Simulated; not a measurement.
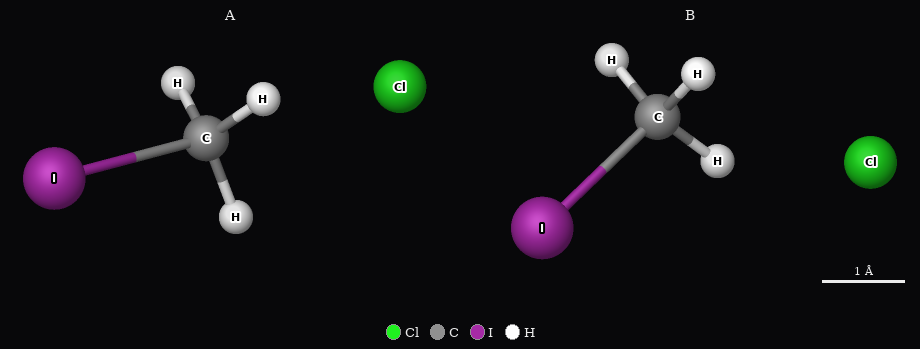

Two geometries of CH₃ClI (charge −1) (coarse preliminary run), drawn at one scale. One is the start of a relaxation, the other its converged end. A ball-and-stick model, seen at a tilt.

Level of theory: RKS PBE-D4/def2-SVPD. Settings: force threshold 0.03 eV/Å; at most 250 steps.

Q: Which geometry has the lower energy?

A: Structure A is the relaxed one. Over 13 geometry steps the energy falls by 2.62 kcal/mol. The largest force component goes from 0.74 to 0.004 eV/Å. The forces were under the threshold at step 3 (counted from 0), but the run went on from there. The atom that moves furthest after the best rigid fit is the Cl atom (0.95 Å). By element the largest moves are Cl 0.95 Å, I 0.75 Å, H 0.74 Å, C 0.30 Å. Near-neighbour distances that change, for instance: C–I 2.141 → 2.281 Å, C–H 1.083 → 1.097 Å. Among the angles between lasting bonds that change: I–C–H 110.6° → 105.6°, H–C–H 110.4° → 113.1°, H–C–H 110.5° → 113.1°.

Limits of the set-up: the start holds two separate molecules, 2.2 Å apart at their closest, whose relative position is a soft coordinate.

The run behind this (6 atoms in its input) took 12 s on 4 threads of Intel Xeon at 2.8 GHz. Command: `dft run in.yaml --threads 4 --pin off --events-out ev --progress --plain --max-ram 9574MiB`. The host was shared with other jobs. The program was a development build.
